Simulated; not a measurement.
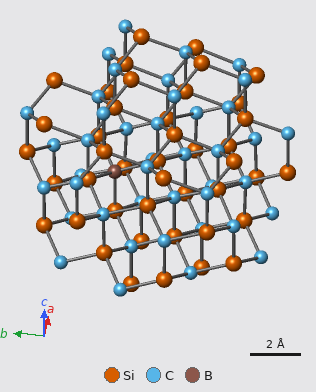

This is the input geometry for a relaxation of a defect cell of composition Si$_{96}$C$_{95}$B (cell charge +1). Style: ball-and-stick. Shown: the atoms within 5.8 Å of the atom that moves most (axes of the cell of the calculation), from a free direction.

Computed with an electronic-structure code, DFT, PBEsol, PAW, plane waves.

(plane-wave cutoff 420 eV; k-point mesh 1 × 1 × 1; mesh shifted by (0.25, 0.25, 0.25); collinear spin; atoms relaxed in a fixed cell; force threshold 0.03 eV/Å; at most 80 steps)

```xyz
192
Lattice="12.3123 0.0000 0.0000 0.0000 15.9941 0.0000 0.0000 0.0000 10.0759" Properties=species:S:1:pos:R:3 pbc="T T T"
Si   12.3028    0.0401    5.0488
Si    3.1033   15.9913    5.0443
Si    1.5446    2.7015    5.0386
Si    0.0241    5.3224    5.0408
Si    6.1325   15.9745    5.0383
Si    4.6060    2.7022    5.0384
Si    3.0912    5.3412    5.0547
Si    1.5700    7.9934    5.0341
Si    0.0097   10.6863    5.0249
Si    9.2499    0.0490    5.0450
Si    7.6824    2.6329    5.0481
Si    6.1714    5.3258    5.0380
Si    4.6107    7.9716    5.0076
Si    3.1160   10.6582    5.0621
Si    1.5767   13.3262    5.0405
Si   10.7708    2.6437    5.0404
Si    9.2235    5.3535    5.0508
Si    7.6915    8.0256    4.9972
Si    6.1626   10.6620    5.0274
Si    4.5791   13.3260    4.9816
Si   10.7694    7.9719    5.0541
Si    9.2432   10.6488    5.0707
Si    7.6924   13.3475    5.0368
Si   10.7749   13.3145    5.0319
Si    0.0082    1.7899    2.5119
Si    3.0744    1.7979    2.4985
Si    1.5432    4.4430    2.4996
Si    0.0058    7.1119    2.5311
Si    6.1650    1.7967    2.4990
Si    4.6025    4.4396    2.5591
Si    3.0765    7.1021    2.5427
Si    1.5551    9.7700    2.5003
Si   12.3031   12.4537    2.5074
Si    9.2226    1.7831    2.5118
Si    7.6960    4.4372    2.4836
Si    6.1467    7.1162    2.5297
Si    4.6188    9.7911    2.5212
Si    3.0811   12.4599    2.5076
Si    1.5794   15.1024    2.5266
Si   10.7569    4.4596    2.4993
Si    9.2434    7.0808    2.5442
Si    7.6994    9.7779    2.5361
Si    6.1894   12.4398    2.5314
Si    4.6409   15.1160    2.5308
Si   10.7425    9.7931    2.5284
Si    9.2544   12.3891    2.5293
Si    7.6954   15.0820    2.5310
Si   10.7821   15.0975    2.5286
Si    1.5284    0.9238    7.5727
Si   12.3085    3.5756    7.5614
Si    4.6420    0.9265    7.5440
Si    3.0852    3.5609    7.5365
Si    1.5601    6.2121    7.5432
Si    0.0173    8.8729    7.5765
Si    7.7057    0.8992    7.5528
Si    6.1531    3.5516    7.5577
Si    4.6244    6.2382    7.6114
Si    3.0624    8.8575    7.5382
Si    1.5026   11.5296    7.5510
Si   12.2830   14.1824    7.5556
Si   10.7804    0.9013    7.5228
Si    9.2148    3.5507    7.5447
Si    7.6841    6.2729    7.5712
Si    6.1413    8.8755    7.5443
Si    4.6005   11.5606    7.5759
Si    3.0694   14.2148    7.5478
Si   10.7944    6.2343    7.6030
Si    9.2511    8.9035    7.5642
Si    7.6550   11.5535    7.6115
Si    6.1474   14.2333    7.5552
Si   10.7617   11.5660    7.5663
Si    9.2251   14.2259    7.5772
Si    0.0344   15.9871   10.0547
Si    3.0862    0.0147   10.0758
Si    1.5366    2.6819   10.0684
Si   12.3090    5.3497   10.0477
Si    6.1670   15.9727   10.0423
Si    4.6185    2.6570   10.0556
Si    3.0753    5.3322    0.0084
Si    1.5208    7.9784   10.0656
Si   12.2745   10.6750   10.0656
Si    9.2165   15.9815    0.0416
Si    7.6669    2.6282    0.0100
Si    6.1762    5.3281   10.0671
Si    4.6025    7.9965    0.0235
Si    3.0924   10.6568   10.0621
Si    1.5510   13.3232    0.0024
Si   10.7879    2.6717   10.0709
Si    9.2705    5.3358    0.0144
Si    7.7215    7.9963    0.0178
Si    6.1521   10.6682    0.0254
Si    4.6167   13.2965    0.0169
Si   10.8199    7.9827    0.0139
Si    9.2234   10.6854    0.0197
Si    7.7104   13.3027    0.0032
Si   10.7501   13.3510   10.0616
C    12.3100   15.9529    1.8742
C     3.0857   15.9686    1.8916
C     1.5310    2.6572    1.9146
C     0.0037    5.3319    1.8878
C     6.1768    0.0350    1.8833
C     4.6158    2.6673    1.8949
C     3.0728    5.3285    1.8847
C     1.4996    8.0133    1.8709
C     0.0244   10.6834    1.8525
C     9.2440    0.0209    1.9234
C     7.6716    2.6207    1.8719
C     6.1906    5.3106    1.9106
C     4.6372    7.9789    1.8643
C     3.0742   10.6830    1.9258
C     1.5008   13.3795    1.9178
C    10.7510    2.6887    1.8948
C     9.2022    5.3395    1.8576
C     7.7274    7.9943    1.8541
C     6.1651   10.6277    1.8918
C     4.6109   13.3402    1.8904
C    10.7555    8.0051    1.8683
C     9.1955   10.6641    1.9200
C     7.6798   13.3162    1.8560
C    10.7625   13.3248    1.8863
C    12.2682    0.0278    6.9186
C     3.0784   15.9682    6.9523
C     1.4970    2.6954    6.9004
C     0.0029    5.3073    6.9558
C     6.1598   15.9663    6.9220
C     4.6324    2.6442    6.9112
C     3.1076    5.3461    6.9604
C     1.5696    8.0331    6.9130
C     0.0339   10.6839    6.8954
C     9.2477   15.9620    6.9470
C     7.7078    2.6937    6.9219
C     6.1798    5.3403    6.9624
C     3.0773   10.6622    6.9370
C     1.5295   13.3428    6.9241
C    10.8174    2.6820    6.9502
C     9.2220    5.2934    6.8993
C     7.6862    7.9424    6.9178
C     6.1579   10.6929    6.9096
C     4.6351   13.3491    6.9220
C    10.8105    7.9801    6.9270
C     9.2431   10.6730    6.9115
C     7.7190   13.3258    6.9055
C    10.7502   13.3233    6.8981
C    12.2743    1.7569    4.4214
C     3.0745    1.7986    4.3716
C     1.5431    4.4557    4.3992
C    12.2872    7.1102    4.3947
C     6.1460    1.7730    4.4120
C     4.6333    4.4336    4.4226
C     3.0860    7.0979    4.3783
C     1.5223    9.7566    4.4185
C    12.3036   12.4109    4.3885
C     9.2261    1.8005    4.4489
C     7.6811    4.4454    4.4212
C     6.1488    7.1245    4.4337
C     4.6391    9.7636    4.4392
C     3.0713   12.4247    4.4141
C     1.5278   15.1077    4.4137
C    10.7735    4.4044    4.4332
C     9.2314    7.0999    4.4261
C     7.6826    9.7891    4.4414
C     6.1564   12.4350    4.3950
C     4.6038   15.0759    4.3901
C    10.7912    9.7909    4.3895
C     9.2336   12.4578    4.4044
C     7.6709   15.1088    4.3897
C    10.7702   15.0996    4.4432
C     1.5683    0.8319    9.4696
C     0.0025    3.5587    9.4577
C     4.6249    0.9109    9.4891
C     3.0536    3.5507    9.4499
C     1.5571    6.2302    9.4386
C    12.2946    8.8976    9.4596
C     7.7174    0.9003    9.4422
C     6.1532    3.5536    9.4589
C     4.6163    6.2393    9.4600
C     3.0690    8.8705    9.4501
C     1.5262   11.5501    9.4607
C    12.2944   14.2342    9.4517
C    10.7569    0.8897    9.4303
C     9.2358    3.5495    9.4251
C     7.6780    6.2388    9.4769
C     6.1318    8.8696    9.4915
C     4.6145   11.5699    9.4634
C     3.0623   14.2238    9.4446
C    10.7281    6.2232    9.4449
C     9.2397    8.8834    9.4461
C     7.6958   11.5972    9.4592
C     6.1672   14.1928    9.4745
C    10.7948   11.5395    9.4594
C     9.2265   14.2130    9.4422
B     4.6188    7.9886    6.9247
```

Question: What does the optimiser find from here?

Answer: The largest move is that of Si57, 0.091 Å along [−3 −3 −1]. Largest moves by element: Si 0.091 Å, C 0.082 Å, B 0.049 Å. The lattice vectors keep their values. Among the contacts that change: Si58–B192 1.885 → 1.990 Å, Si63–C137 1.793 → 1.884 Å, Si68–C137 1.947 → 1.873 Å, Si57–B192 1.880 → 1.952 Å. Among the angles between lasting bonds that change: C137–Si18–C155 106.1° → 111.4°, C132–Si57–B192 108.4° → 103.9°, Si18–C137–Si63 113.9° → 109.8°. The energy falls by 3.132 eV per cell of the calculation in 6 geometry steps. Largest force component: 2.1 eV/Å at the start, 0.0053 eV/Å at the end. The program noted that the starting moments weren't kept. The run may lie on a higher electronic state than the lowest, so the end point isn't shown to be the ground-state structure. Cost: 36 s on 1 × NVIDIA GB300 Max-Q with 8 threads of Arm Neoverse-V2, peak memory 2.6 GiB.

The end point in the same view:

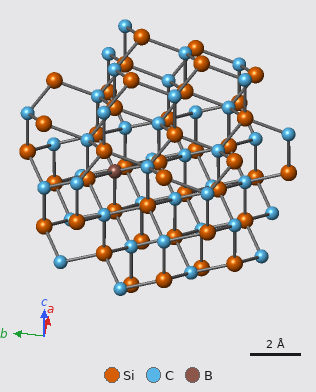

Limits of the set-up: the cell is charged, on a uniform background, and energies carry no finite-size correction.
